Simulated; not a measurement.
**CH$_{8}$AlBSi (SMILES B[CH2][AlH][SiH3]): density, localisation and related maps**

Input file:

```
crystal:
  periodic: [false, false, false]
  atoms:
    - {symbol: C, position_ang: [0.737656, 2.732085, 0.673066]}
    - {symbol: Al, position_ang: [-1.157577, 3.237237, 0.318246]}
    - {symbol: B, position_ang: [1.339177, 2.578433, -0.712444]}
    - {symbol: Si, position_ang: [-2.520639, 1.777750, -1.107858]}
    - {symbol: H, position_ang: [1.132536, 1.580887, -1.366855]}
    - {symbol: H, position_ang: [0.531368, 1.778934, 1.199937]}
    - {symbol: H, position_ang: [1.948945, 3.485636, -1.232441]}
    - {symbol: H, position_ang: [1.148478, 3.499208, 1.345349]}
    - {symbol: H, position_ang: [-1.722554, 4.538067, 1.029913]}
    - {symbol: H, position_ang: [-2.285806, 2.123420, -2.546834]}
    - {symbol: H, position_ang: [-3.989130, 1.899251, -0.850883]}
    - {symbol: H, position_ang: [-2.138049, 0.342267, -0.929422]}
basis:
  gaussian: {orbitals: def2-TZVPD}
hamiltonian: {xc: {name: PBE0}}
output: {forces: true, orbitals: {seedname: orbitals}}
```

Run with:

```sh
dft run input.yaml --threads 2 --pin off --max-ram 4350MiB --events-out events.jsonl --progress --plain --runs-dir runs
```

Geometry: B3LYP-D3(BJ)/def2-SVP.

Computed with isolated molecule in a Gaussian basis; Kohn-Sham density functional theory, functional PBE0.

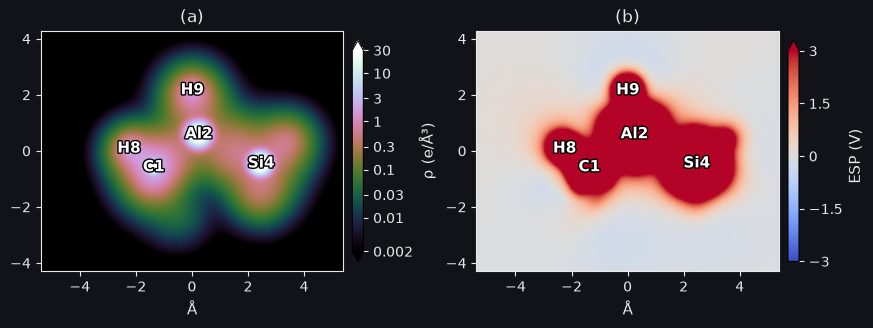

Figure 1. (a) electron density; (b) electrostatic potential on the plane of atoms C1, Al2 and Si4.

**What do the fields say about this system?**

The plane passes through C, Al, Si and H nuclei. C–Al (1.99 Å): the density is about 0.62 e/Å³ at the midpoint. Al–Si (2.45 Å): ρ is about 0.5 e/Å³ halfway. C–H (1.10 Å): ρ at the midpoint is about 1.9 e/Å³. Al–H (1.59 Å): the density is about 0.55 e/Å³ at the midpoint. In this plane, outside the dense part of the molecule, the potential is most negative (−0.3 V) near H5, which lies off the plane.

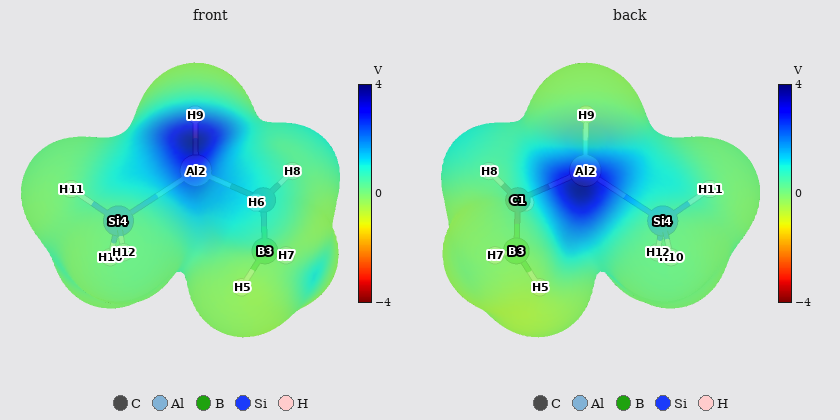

Figure 2. The electrostatic potential painted on the density surface at 0.002 e/bohr³, seen from the front and from behind; the colour scale runs from red (negative) to blue (positive).

**Describe the electrostatic potential map.**

The most negative region (about −0.5 V) lies over H7, the most positive (about +3.6 V) over Al2.

**How polar is the molecule by this calculation?**

Its dipole moment is 1.35 D.

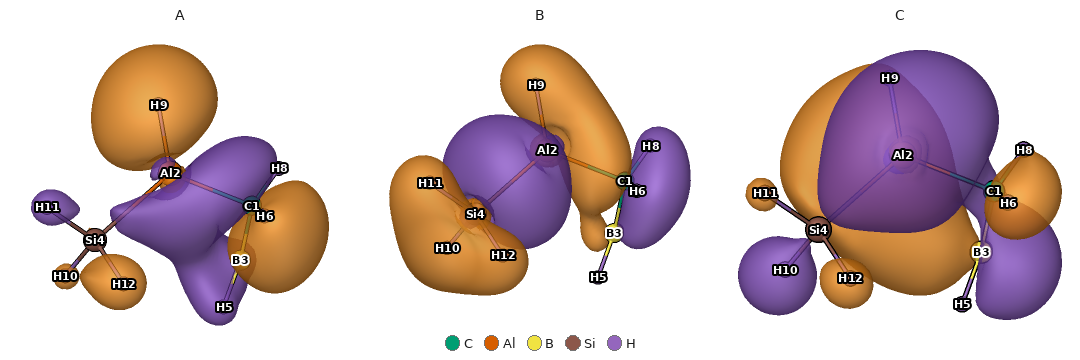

Figure 3. Three frontier orbitals at ±0.06 Å⁻³ᐟ² (orange and purple are the two phases), in no order.

**Which picture is the HOMO−1, the HOMO and the LUMO?**

A is the HOMO−1 (−8.35 eV). By Hirshfeld shares it lies mainly on C1 (about 30 %), H9 (about 25 %), Al2 (about 20 %) and B3 (about 10 %). B is the HOMO (−7.61 eV). It lies mainly on Si4 (about 40 %), Al2 (about 25 %) and C1 (about 10 %). C is the LUMO (−2.20 eV). It lies mainly on Al2 (about 55 %), Si4 (about 10 %), B3 (about 10 %) and C1 (about 5 %).

**What is the HOMO–LUMO gap?**

5.41 eV between the orbital energies.

The run behind this (12 atoms in its input) took 8.7 s of wall time on 2 threads of Arm Neoverse V1. The host was shared, and the program was a development build.
